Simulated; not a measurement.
**1T-HgF2 bilayer (AA) in a perpendicular field**

Aim: how the 1T-HgF2 bilayer (AA) screens a field along its normal, and what the field does to its bands. A positive field points along +c.

Program: an electronic-structure code. Level of theory: plane-wave DFT, PBEsol-D3(BJ), built-in PAW, in the first sound run; inputs show where later runs differ. Results are calculated unless marked as measured.

## Step 1: Starting point

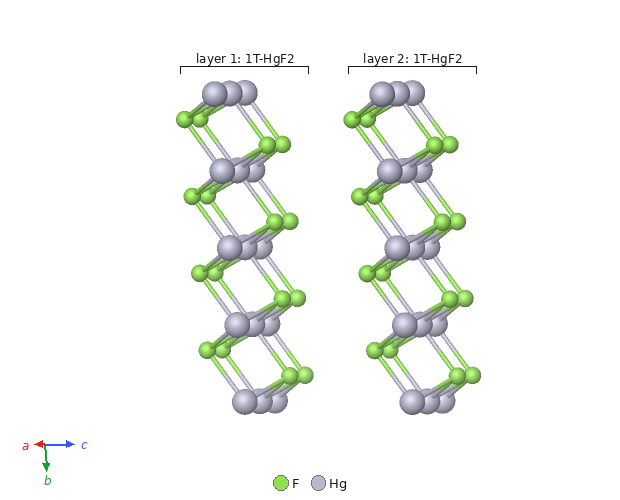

The starting structure, seen from the side, with the c axis across the page (fluorine green, mercury light grey). 2×4×1 cells are drawn. Some periodic images of atoms are drawn too.

The cell holds 6 atoms: 4 F and 2 Hg. Its edges and angles: a = 2.568 Å, b = 2.568 Å, c = 45.185 Å, α = 90.0°, β = 90.0°, γ = 120.0°. Regions: layer 1: 1T-HgF2, 3 atoms (2 F and 1 Hg); layer 2: 1T-HgF2, 3 atoms (2 F and 1 Hg). Vacuum lies along c.

## Step 2: Relaxing the slab

The starting cell is a guess, so the in-plane lattice and the atoms are relaxed first, with the slab cut off from its images along the normal.

The input, input.yaml:

```yaml
crystal:
  lattice:
    - [2.568164, 0.0, 0.0]
    - [-1.284082, 2.2240952651, 0.0]
    - [0.0, 0.0, 45.185151715]
  atoms:
    - { symbol: F, position: [0.6666666667, 0.3333333333, 0.4215986729] }
    - { symbol: Hg, position: [0.0, 0.0, 0.4458608008] }
    - { symbol: F, position: [0.3333333333, 0.6666666667, 0.4701229287] }
    - { symbol: F, position: [0.6666666667, 0.3333333333, 0.5298770713] }
    - { symbol: Hg, position: [0.0, 0.0, 0.5541391992] }
    - { symbol: F, position: [0.3333333333, 0.6666666667, 0.5784013271] }
  periodic: [true, true, false]
kpoints:
  mp_grid: { grid: [12, 12, 1] }
hamiltonian:
  xc: pbesol
  dispersion: d3bj
scf:
  occupations: { method: fermi_dirac, width: 0.05 }
  convergence: { dr2_threshold: 1.0e-09 }
relax:
  f_tol: 0.004
  max_steps: 90
  cell: {}
output:
  write_potential: true
  write_density: true
  volumetric_format: npy
```

Started as:

```bash
$ dft run input.yaml --threads 4 --pin off --max-ram 6144MiB --backend cpu --events-out ev --progress --plain --runs-dir out
```

Numbers of over 12 decimals in the logs are rounded to 6 here.

What it wrote:

```text
Warning: relax.cell: scf.convergence.dr2_threshold = 1e-9 eV is looser than the 2.05548149293e-10 eV advised for a relaxation that steers and ends on the stress (1e-10 eV for each atom of the cell: 6, times the square of relax.cell.stress_2d_tol = 0.05 N/m over 17.1 Å (the atoms' height at the walk's start and 5 Å past either face), 2.927e-2 GPa, over a crystal's default 0.05). What an SCF threshold leaves in a stress goes as its square root, and in the free energy as the threshold itself, and one threshold admits the most on a small cell: [figures from the program's tests cut] Set scf.convergence.dr2_threshold to 2.05548149293e-10 eV or tighter. [rest of the remark cut]
Engine: dft, x86_64-unknown-linux-gnu
Pseudopotentials: kind: paw
Pseudopotential: F, paw, valence charge 7, recommended cutoff 420 eV (normal), F.paw
Pseudopotential: Hg, paw, valence charge 20, recommended cutoff 420 eV (normal), Hg.paw
Functional definition: PBEsol
  exchange = pbesol_x
  correlation = pbesol_c
Crystal: 6 atoms, lattice volume = 258.090 Å³
Basis set: ecut = 420 eV, 5173 PW (Γ), exchange–correlation on 36×36×640 points (8 copies of the dense FFT grid, shifted against one another)
Bands: 41, of which v1, the nominal top of the filled ones, is band 34 counted from 1 (33 counted from 0)
Symmetry: 12 space group operations
Space group: P-3m1 (ITA 164), of the structure as read, at distance tolerance 6.4e-5 Å
k-points: 19 of 144
Non-local potential: F, projectors of the file, l = 0: 2, l = 1: 2, l = 2: 1
Non-local potential: Hg, projectors of the file, l = 0: 3, l = 1: 2, l = 2: 2, l = 3: 1
PAW form: soft (Blöchl's): semilocal exchange-correlation on the pseudo side does not see the compensation charge
PAW frozen core: F, regenerated for the run's functional, and the local potential with it (the file was generated under x = pbe(κ = 0.804, μ = 0.219515), c = pbe(β = 0.066725))
PAW frozen core: Hg, regenerated for the run's functional, and the local potential with it (the file was generated under x = pbe(κ = 0.804, μ = 0.219515), c = pbe(β = 0.066725))
PAW one-centre angular grid: F, 110 points (default); XC on 64 Gauss nodes
PAW one-centre angular grid: Hg, 590 points (default); XC on 64 Gauss nodes
Initial density: superposition of atomic densities (neutral atoms: chi_scale 0, normalization atom), corrected by the library's trained network
Initial wavefunctions: pseudopotential atomic-orbital guess
Functional: x = pbesol(κ = 0.804, μ = 0.123457), c = pbesol(β = 0.046)
SCF iter   1: F=—  HF=-30508.097539 eV  |F-HF|=—  |Δ(HF+E_count)|=         —  Δρ=1.08e-2  dr2=1.86e-1  ethr=1.77e-3  ⟨swp⟩=20.4  Hψ=7438  notcnv=0  defer=7
preconditioner: auto → Resta (q_TF=auto, 2.184 Å⁻¹)  ε∞=1.8  [insulator: Δε(μ)=1.171 eV  Ē_g=18.341 eV  σ=0.050 eV  W_gap=1.00  n_scr=30 (ndim 8)  ℏωp=16.7 eV  f_vac=0.785  D(μ)=0.00/eV (n_scr^D=0)  ε∞_Penn≈1.8  vacuum switching on, ρ_ref=2.4e-2 e/Å³]
SCF iter   2: F=—  HF=-30508.059405 eV  |F-HF|=—  |Δ(HF+E_count)|=   3.81e-2  Δρ=4.98e-3  dr2=2.16e-2  ethr=2.74e-4  ⟨swp⟩=5.6  Hψ=2215  notcnv=0  defer=35
SCF iter   3: F=—  HF=-30508.059012 eV  |F-HF|=—  |Δ(HF+E_count)|=   3.93e-4  Δρ=2.15e-3  dr2=1.03e-2  ethr=3.18e-5  ⟨swp⟩=4.5  Hψ=2254  notcnv=0  defer=35
SCF iter   4: F=—  HF=-30508.057207 eV  |F-HF|=—  |Δ(HF+E_count)|=   1.81e-3  Δρ=6.22e-4  dr2=4.57e-4  ethr=1.51e-5  ⟨swp⟩=3.7  Hψ=1717  notcnv=0  defer=35
SCF iter   5: F=—  HF=-30508.057264 eV  |F-HF|=—  |Δ(HF+E_count)|=   5.75e-5  Δρ=1.36e-4  dr2=2.70e-5  ethr=6.72e-7  ⟨swp⟩=3.6  Hψ=2081  notcnv=0  defer=35
SCF iter   6: F=—  HF=-30508.057334 eV  |F-HF|=—  |Δ(HF+E_count)|=   6.95e-5  Δρ=4.54e-5  dr2=1.98e-6  ethr=3.97e-8  ⟨swp⟩=3.9  Hψ=2023  notcnv=0  defer=35
SCF iter   7: F=—  HF=-30508.057283 eV  |F-HF|=—  |Δ(HF+E_count)|=   5.04e-5  Δρ=1.04e-5  dr2=1.87e-7  ethr=2.91e-9  ⟨swp⟩=3.6  Hψ=1982  notcnv=0  defer=35
SCF iter   8: F=—  HF=-30508.057283 eV  |F-HF|=—  |Δ(HF+E_count)|=   2.29e-7  Δρ=1.38e-6  dr2=3.26e-9  ethr=2.75e-10  ⟨swp⟩=3.1  Hψ=1672  notcnv=0  defer=35
SCF iter   9: F=-30508.057283 eV  HF=-30508.057283 eV  |F-HF|=4.37e-11  |Δ(HF+E_count)|=   2.15e-9  Δρ=3.36e-7  dr2=2.79e-10  ethr=1.47e-12  ⟨swp⟩=16.0  Hψ=8219  notcnv=0
SCF 1 converged in 9 iterations: F = -30508.057283 eV  dr2 = 2.79e-10
  greatest PAW one-centre occupation: 1.003 electrons in one spin orbital (limit 2), on the Hg atom at site 4 (counted from 0), in its partial waves of l = 1
relax step   1: F+E_penalty+E_count = -30508.05728343 eV  Δ(F+E_penalty+E_count) = +0.000e0 eV  max|allowed force component| = 1.974e1 eV/Å  Δτ_max = 0.0000 Å  P = +299.237 N/m  Ω = 258.090 Å³  fix = [c, alpha, beta]  reactions: c +0.000 N/m  (9 SCF iters, accepted)
Crystal: 6 atoms, lattice volume = 280.333 Å³
Basis set: ecut = 420 eV, 5569 PW (Γ), exchange–correlation on 36×36×640 points (8 copies of the dense FFT grid, shifted against one another)
Initial density: handed on by an earlier stage of this run
Initial wavefunctions: those handed on with the density
iter 1 solved again at ethr=1.70e-3 eV; its pass at ethr=3.10e-3 eV (dr2=1.15e0 eV) is discarded
SCF iter   1: F=—  HF=-30525.116458 eV  |F-HF|=—  |Δ(HF+E_count)|=         —  Δρ=2.41e-2  dr2=1.15e0  ethr=1.70e-3  ⟨swp⟩=2.0  Hψ=6175  notcnv=0
preconditioner: auto → Resta (q_TF=auto, 2.155 Å⁻¹)  ε∞=2.0  [insulator: Δε(μ)=0.980 eV  Ē_g=16.297 eV  σ=0.050 eV  W_gap=1.00  n_scr=30 (ndim 8)  ℏωp=16.0 eV  f_vac=0.779  D(μ)=0.00/eV (n_scr^D=0)  ε∞_Penn≈2.0  vacuum switching on, ρ_ref=1.9e-2 e/Å³]
SCF iter   2: F=—  HF=-30524.671183 eV  |F-HF|=—  |Δ(HF+E_count)|=   4.45e-1  Δρ=7.01e-3  dr2=9.63e-2  ethr=1.69e-3  ⟨swp⟩=4.5  Hψ=2198  notcnv=0  defer=20
SCF iter   3: F=—  HF=-30524.647749 eV  |F-HF|=—  |Δ(HF+E_count)|=   2.34e-2  Δρ=1.72e-3  dr2=5.77e-3  ethr=1.42e-4  ⟨swp⟩=4.4  Hψ=2259  notcnv=0  defer=39
SCF iter   4: F=—  HF=-30524.646689 eV  |F-HF|=—  |Δ(HF+E_count)|=   1.06e-3  Δρ=8.33e-4  dr2=6.97e-4  ethr=8.49e-6  ⟨swp⟩=3.4  Hψ=1839  notcnv=0  defer=39
SCF iter   5: F=—  HF=-30524.646749 eV  |F-HF|=—  |Δ(HF+E_count)|=   5.98e-5  Δρ=2.58e-4  dr2=9.45e-5  ethr=1.02e-6  ⟨swp⟩=3.6  Hψ=1702  notcnv=0  defer=39
SCF iter   6: F=—  HF=-30524.646782 eV  |F-HF|=—  |Δ(HF+E_count)|=   3.39e-5  Δρ=1.55e-4  dr2=7.32e-5  ethr=1.39e-7  ⟨swp⟩=3.5  Hψ=1703  notcnv=0  defer=39
SCF iter   7: F=—  HF=-30524.646769 eV  |F-HF|=—  |Δ(HF+E_count)|=   1.33e-5  Δρ=2.46e-5  dr2=1.02e-6  ethr=1.08e-7  ⟨swp⟩=3.4  Hψ=1380  notcnv=0  defer=39
SCF iter   8: F=—  HF=-30524.646714 eV  |F-HF|=—  |Δ(HF+E_count)|=   5.53e-5  Δρ=5.28e-6  dr2=2.75e-8  ethr=1.50e-9  ⟨swp⟩=4.1  Hψ=2173  notcnv=0  defer=39
[...]
relax step  26: F+E_penalty+E_count = -30535.12489171 eV  Δ(F+E_penalty+E_count) = +1.510e-3 eV  max|allowed force component| = 1.050e-3 eV/Å  Δτ_max = 0.0089 Å  P = +0.009 N/m  Ω = 511.191 Å³  energy of the carried Pulay correction = -8.363e-3 eV  fix = [c, alpha, beta]  reactions: c +0.000 N/m  (8 SCF iters, accepted)
relax step  27: F+E_penalty+E_count = -30535.13374688 eV  Δ(F+E_penalty+E_count) = -8.855e-3 eV  max|allowed force component| = 1.108e-3 eV/Å  Δτ_max = 0.0000 Å  P = +0.072 N/m  Ω = 511.191 Å³  fix = [c, alpha, beta]  reactions: c +0.000 N/m  stress off target by 7.23e-2 N/m on what of the cell is left free  SCF on the basis re-selected at this cell (its energy is not comparable with the rows above)  (7 SCF iters)
relax step  28: F+E_penalty+E_count = -30535.13339035 eV  Δ(F+E_penalty+E_count) = +3.565e-4 eV  max|allowed force component| = 3.620e-4 eV/Å  Δτ_max = 0.0036 Å  P = +0.008 N/m  Ω = 511.792 Å³  energy of the carried Pulay correction = -3.926e-4 eV  fix = [c, alpha, beta]  reactions: c +0.000 N/m  (7 SCF iters, accepted)
iter 1 solved again at ethr=2.14e-6 eV; its pass at ethr=3.10e-3 eV (dr2=1.46e-3 eV) is discarded
SCF iter   1: F=—  HF=-30535.133068 eV  |F-HF|=—  |Δ(HF+E_count)|=         —  Δρ=2.32e-5  dr2=7.97e-8  ethr=2.14e-6  ⟨swp⟩=5.2  Hψ=7941  notcnv=0
eigensolver tolerance schedule: the retry pair's looser diagonalisation over-reported the residual by 18300.85 of it (diagonalisation noise at an unbounded share of the residual, at the tolerance the schedule requests for it); recorded, not acted on — ethr = c·dr2/N_el stays at c = 1.0e-1
preconditioner: auto → Resta (q_TF=auto, 1.949 Å⁻¹)  ε∞=1.8  [insulator: Δε(μ)=1.327 eV  Ē_g=13.277 eV  σ=0.050 eV  W_gap=1.00  n_scr=28 (ndim 8)  ℏωp=11.8 eV  f_vac=0.815  D(μ)=0.00/eV (n_scr^D=0)  ε∞_Penn≈1.8  vacuum switching on, ρ_ref=1.3e-2 e/Å³]
SCF iter   2: F=—  HF=-30535.133515 eV  |F-HF|=—  |Δ(HF+E_count)|=   4.46e-4  Δρ=1.16e-5  dr2=3.12e-8  ethr=1.17e-10  ⟨swp⟩=5.6  Hψ=3072  notcnv=0
SCF iter   3: F=—  HF=-30535.133702 eV  |F-HF|=—  |Δ(HF+E_count)|=   1.87e-4  Δρ=4.97e-6  dr2=6.97e-9  ethr=4.58e-11  ⟨swp⟩=3.1  Hψ=1349  notcnv=0
iter 4 met the thresholds in force, and the SCF goes on: an eigenvalue changes by 8.00 meV, over its tolerance of 1.05 meV (output.eigenvalues, Limitations)
SCF iter   4: F=-30535.133783 eV  HF=-30535.133783 eV  |F-HF|=8.31e-8  |Δ(HF+E_count)|=   8.14e-5  Δρ=4.00e-7  dr2=5.53e-10  ethr=1.47e-12  ⟨swp⟩=21.6  Hψ=7776  notcnv=0
iter 5 met the thresholds in force, and the SCF goes on: an eigenvalue changes by 1.39 meV, over its tolerance of 1.05 meV (output.eigenvalues, Limitations)
SCF iter   5: F=-30535.133783 eV  HF=-30535.133783 eV  |F-HF|=1.45e-8  |Δ(HF+E_count)|=   6.89e-8  Δρ=1.48e-7  dr2=1.10e-10  ethr=1.00e-12  ⟨swp⟩=12.1  Hψ=5350  notcnv=0
Mixer restart at iter 5: flushing history
SCF iter   6: F=-30535.133783 eV  HF=-30535.133783 eV  |F-HF|=9.97e-10  |Δ(HF+E_count)|=   1.38e-8  Δρ=4.25e-7  dr2=1.15e-9  ethr=1.00e-12  ⟨swp⟩=2.1  Hψ=1211  notcnv=0  κ⁻¹=1.0e0(r=1)
SCF iter   7: F=-30535.133783 eV  HF=-30535.133783 eV  |F-HF|=2.04e-10  |Δ(HF+E_count)|=  1.49e-10  Δρ=7.90e-8  dr2=2.73e-11  ethr=1.00e-12  ⟨swp⟩=10.0  Hψ=5661  notcnv=0
SCF 29 converged in 7 iterations: F = -30535.133783 eV  dr2 = 2.73e-11
relax step  29: F+E_penalty+E_count = -30535.13378343 eV  Δ(F+E_penalty+E_count) = -3.931e-4 eV  max|allowed force component| = 3.716e-4 eV/Å  Δτ_max = 0.0000 Å  P = +0.010 N/m  Ω = 511.792 Å³  fix = [c, alpha, beta]  reactions: c +0.000 N/m  stress off target by 1.04e-2 N/m on what of the cell is left free  SCF on the basis re-selected at this cell (its energy is not comparable with the rows above)  (7 SCF iters)
basis re-selected at this cell: Δ(F+E_penalty+E_count) = -3.931e-4 eV, ΔP = +0.003 N/m vs the last step (what re-selecting the basis moved, of the pressure what is left beyond the Pulay correction that the steps carried, after the strain that the cell walked since its last selection, with what the two solves' SCF thresholds leave and, on support functions, any second-order correction that the steps lacked; it is no m [...]
WARN: The output density's exchange-correlation potential varies sharply where the density is thin. Do not read a vacuum level from v_tot or v_xc, or from such a field of the output density. On a cell that repeats whose density bears no net charge and no dipole along the vacuum's axis use v_es (v_loc + v_h of the components); under efield.dipole_correction with no amplitude use v_es + v_field, which holds any externa [...]
SCF converged after 7 iterations
an eigenvalue changed by more than its tolerance at an iteration that met the thresholds in force, so the SCF went on 2 times, its first undamped step at iteration 5: the last check found none over its tolerance
Free energy (F): -30535.133783 eV
Harris-Foulkes:  -30535.133783 eV  (|F-HF|=2.04e-10)
Internal energy: -30535.133783 eV  (E = F + TS)
E sigma→0 (E₀):  -30535.133783 eV
Entropy (-TS):   -0.000000 eV (-0.000 meV/atom)
Fermi energy:    -7.261685 eV
--- Per-component energies (eV) ---
  E_band       = -2013.963085
  E_kinetic    = 2022.389436
  E_local      = -335949.842855  (includes V_loc(G=0)·N_el)
  E_nonlocal   = 457.242156
  E_hartree    = 166761.205356
  E_xc         = -745.055865
  E_vxc        = -919.296141  (∫ρ·V_xc dr)
  E_paw        = -20375.642551  (= ΣΔE_a)
  E_vpaw       = -1146.877324  (= ΣTr[D̂ρ^β])
  E_aug_tail   = 0.010332  (compensation charges beyond the density's cutoff)
  E_ewald      = 157294.282277
  E_disp       = -0.549141  (pairwise vdW)
  E_core_change = 0.827073  (= ΣΔE_core)
  E_smearing   = -0.000000  (= −TS)
  E_closure    = -0.000000  (closes the sum)
  Σ components = -30535.133783   (vs F -30535.133783, Δ=0.00e0)
--- Forces (eV/Å), atoms counted from 1 ---
  atom   1  F      0.00000000    -0.00000000     0.00025253
  atom   2  Hg     0.00000000    -0.00000000     0.00037164
  atom   3  F      0.00000000     0.00000000     0.00007376
  atom   4  F      0.00000000    -0.00000000    -0.00007376
  atom   5  Hg     0.00000000     0.00000000    -0.00037164
  atom   6  F      0.00000000     0.00000000    -0.00025253
  max |Σ_I F_I| component: 1.16e-17 eV/Å
--- 2D stress c σ (N/m, compression-positive) ---
        0.010371      -0.000000      -0.000000
       -0.000000       0.010371       0.000000
       -0.000000       0.000000       0.000000
  P = ½ c Tr σ = 0.0104 N/m
--- Band table (eV; the first three rows and the last of 19) ---
  k-point 0: bands = [... 30 lower, -8.0898, -8.0898, -7.9802, -7.9802, -6.6534, -5.6382, -1.8374, -0.7210, ... 3 higher]
  k-point 1: bands = [... 30 lower, -8.1857, -8.1232, -8.1131, -8.0083, -6.4391, -5.5052, -1.7000, -0.6051, ... 3 higher]
  k-point 2: bands = [... 30 lower, -8.4607, -8.3930, -8.1997, -8.0754, -5.8755, -5.1324, -1.3300, -0.2793, ... 3 higher]
  k-point 18: bands = [... 30 lower, -8.8918, -8.8918, -8.6057, -8.6057, -3.1829, -2.9194, 0.9273, 1.7730, ... 3 higher]
  the weakly bound empty levels are not read free of the cell's end (no_gap_told)
--- Relaxed structure (24 steps of the walk, 24 accepted, 5 SCFs on fresh bases) ---
  F+E_penalty+E_count = -30535.13378343 eV   max|allowed force component| = 3.716e-4 eV/Å   (the final SCF, on the basis selected at the relaxed cell)
  cell:  # Å, volume = 511.7917 Å³
    - [3.616458, 0, 0]
    - [-1.808229, 3.131945, 0]
    - [0, 0, 45.185151715]
  atoms:
    - { symbol: F, position: [0.666667, 0.333333, 0.434622] }
    - { symbol: Hg, position: [2.440434125553938e-17, 0, 0.456680] }
    - { symbol: F, position: [0.333333, 0.666667, 0.478311] }
    - { symbol: F, position: [0.666667, 0.333333, 0.521689] }
    - { symbol: Hg, position: [-2.4404341255539388e-17, 0, 0.543320] }
    - { symbol: F, position: [0.333333, 0.666667, 0.565378] }
```

It took 2.1 min on 4 threads of Intel Xeon Platinum 8488C (Sapphire Rapids), shared host; peak memory 1.1 GiB; 8.2 min of CPU time.

Step by step (22 of 29):

```tsv
step	energy less that of the first step (eV)	largest force component (eV/Å)	volume (Å³)
1	0.0000	19.7357	258.09
2	-16.5894	8.4836	280.33
4	-24.0153	1.2315	331.49
5	-24.3195	0.3355	348.20
6	-24.3429	0.0595	346.75
8	-24.3442	0.0014	346.46
9*	-25.2153	0.0211	346.46
10	-25.7823	0.0542	376.06
12	-26.2165	0.1412	438.78
13	-26.2383	0.0423	437.50
14	-26.2416	0.0258	437.62
16	-26.2432	0.0044	438.88
17	-26.2442	0.0011	438.39
18*	-26.7041	0.0104	438.39
20	-26.9381	0.1277	501.22
21	-26.9522	0.0316	499.85
22	-26.9532	0.0033	499.55
24*	-27.0662	0.0038	499.78
25	-27.0691	0.0106	508.36
26	-27.0676	0.0010	511.19
28	-27.0761	0.0004	511.79
29*	-27.0765	0.0004	511.79
```

Relaxation steps marked * repeat the geometry before them on a plane-wave basis chosen anew for their cell, so energy and pressure can jump there. Other such steps can lie between the rows shown.

Forces are held to the 12 operations that the run works with; a distortion that breaks them can't arise in this run.

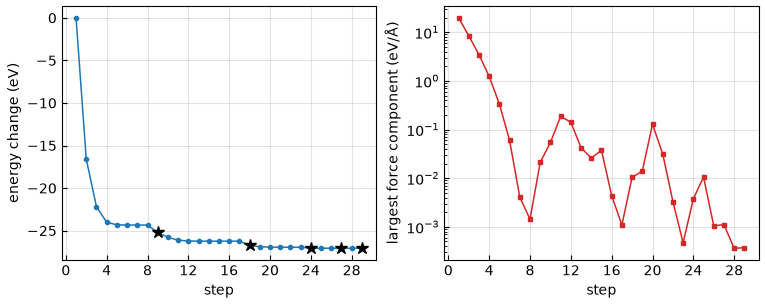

Energy and largest force along the relaxation. Stars mark steps on a basis chosen anew.

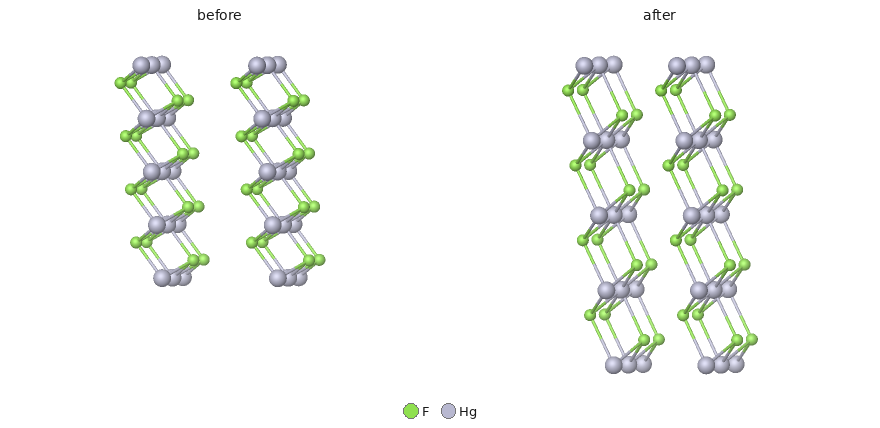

The structure before and after the relaxation, drawn at the same scale.

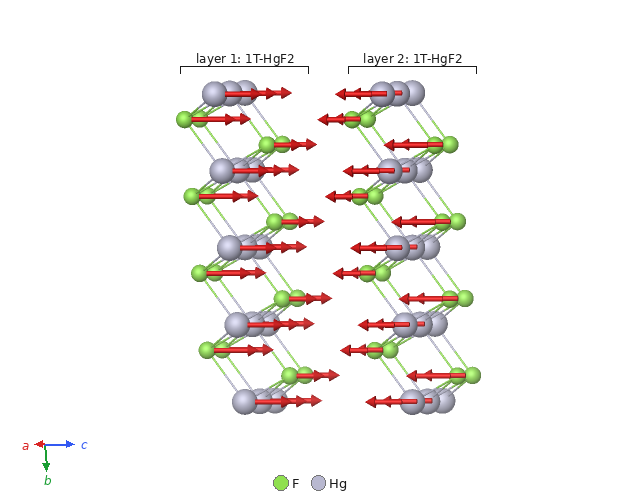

Displacements in the relaxation, exaggerated, measured against the changing cell; the longest in the cell stands for 0.59 Å. 2×4×1 cells are drawn. Some periodic images of atoms are drawn too.

```tsv
cell as run	before	after	change
a (Å)	2.568	3.616	+40.8 %
b (Å)	2.568	3.616	+40.8 %
```

The atoms that moved most (Å, along periodic axes as changes of fractional coordinates times the final cell, across vacuum about the mean position):

```tsv
atom	dx	dy	dz	length
F1	0.000	0.000	0.588	0.588
F6	0.000	0.000	-0.588	0.588
Hg5	0.000	0.000	-0.489	0.489
Hg2	0.000	0.000	0.489	0.489
F4	0.000	0.000	-0.370	0.370
F3	0.000	0.000	0.370	0.370
```

The relaxed structure:

```xyz
6
Lattice="3.6165 0.0000 0.0000 -1.8082 3.1319 0.0000 0.0000 0.0000 45.1852" Properties=species:S:1:pos:R:3
F     1.8082    1.0440   19.6385
Hg    0.0000    0.0000   20.6352
F     0.0000    2.0880   21.6125
F     1.8082    1.0440   23.5726
Hg    0.0000    0.0000   24.5500
F     0.0000    2.0880   25.5467
```

The lattice constant a goes from 2.568 to 3.616 Å.

(Continued in part 2 of 4.)

[Logs are printed without paths, hosts, clocks, repeated set-up lines and the standing remarks that a program may print on its own settings, such as how far it seeks lower states.]

[Hosts, paths, dates, database ids (printed as entryN), source tags and the programs' standing remarks are cut or masked in the printed files.]

[Maps of the electrostatic potential energy from the program leave out the sawtooth potential of an applied field or a dipole correction, so their vacuum need not be flat; planar profiles and work functions include it.]
